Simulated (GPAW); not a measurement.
## Ga2STe monolayer: dipole along the normal against field, fitted and tested on a withheld row

System: Ga2STe monolayer, 1 Te, 2 Ga and 1 S in the cell. Cell as run: a = 3.900, b = 3.900, c = 20.820 Å, angles 90.0, 90.0, 120.0°, 4 atoms. From the study “Ga2STe monolayer in an electric field”.

Method: GPAW, PAW setups; layer in a repeated cell with vacuum, relaxation of atoms and in-plane cell; induced dipole against applied field (GPAW 26.7.0). Settings shared by all rows: cutoff 400 eV. The levels nearest the Fermi level on the mesh lie 0.945 eV apart, so the slab is gapped there: the smearing puts the Fermi level inside the gap, and from either face the ionisation energy is the work function plus 0.49 eV. Both are Kohn-Sham levels on the mesh, and semilocal gaps are too small, so the affinity tends to come out too large and the ionisation energy too small. The relaxation of atoms and cell ran in a fully periodic cell without the dipole layer, so the atoms of this polar layer felt a small spurious field. The layer's cell and atoms come from the relaxation; spin-orbit coupling and temperature are left out.

Results; the value marked ? is withheld:

| field (V/Å) | dipole along the normal (e·Å) |
| --- | --- |
| -0.2 | -0.1472 |
| -0.1 | -0.0971 |
| -0.05 | -0.0721 |
| 0 | -0.0477 |
| 0.05 | -0.0220 |
| 0.1 | ? |
| 0.2 | 0.0532 |
| 0.3 | 0.1035 |

Q: Fit the rows given and predict the dipole along the normal at field = 0.1 V/Å.

**Law.** In a weak field the induced dipole is proportional to the field, so the points should lie on a straight line whose intercept is the permanent dipole. In symbols, p = c0 + c1 F, with dipole along the normal in e·Å.

**Fit.** Least squares on 7 rows: the means are 0.0285714 for F and -0.0327714 for the value; the sums about the means are Sxx = 0.179286 and Sxy = 0.0898993. So c1 = Sxy/Sxx = 0.50143 and c0 = -0.0327714 − c1 × 0.0285714 = -0.047098.

| field (V/Å) | computed | fit | computed − fit |
| --- | --- | --- | --- |
| -0.2 | -0.1472 | -0.14738 | 0.00018 |
| -0.1 | -0.0971 | -0.09724 | 0.00014 |
| -0.05 | -0.0721 | -0.07217 | 0.00007 |
| 0 | -0.0477 | -0.04710 | -0.00060 |
| 0.05 | -0.0220 | -0.02203 | 0.00003 |
| 0.2 | 0.0532 | 0.05319 | 0.00001 |
| 0.3 | 0.1035 | 0.10333 | 0.00017 |

The slope, 0.501 e Å²/V, is the response of the cell; times 14.40 eV Å it is a polarisability volume α of 7.22 Å³. Over the cell's area of 13.17 Å², 4πα/A = 6.89 Å, which in a slab model is d (1 − 1/ε).

**Prediction.** At field = 0.1 V/Å the law predicts 0.00305 e·Å. The computed value is 0.0030 e·Å, within one unit of its last digit of the prediction. The row lies between fitted rows, so this is an interpolation. The miss is of the size of the rounding of the printed values.

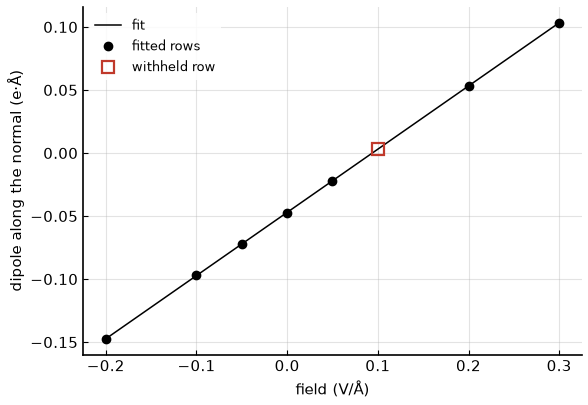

The rows, the fitted law and the withheld row.

Measured cost of this study's runs, whether or not they are used above (GPAW, whole script, PBE, Ga2TeS, 4 atoms, k-mesh 9×9, cutoff 400 eV): 8 runs, 27 to 83 s each, on 1 thread of Arm Neoverse V1, shared host.

[Hosts, paths, dates, database ids (printed as entryN), source tags and the programs' standing remarks are cut or masked in the printed files.]
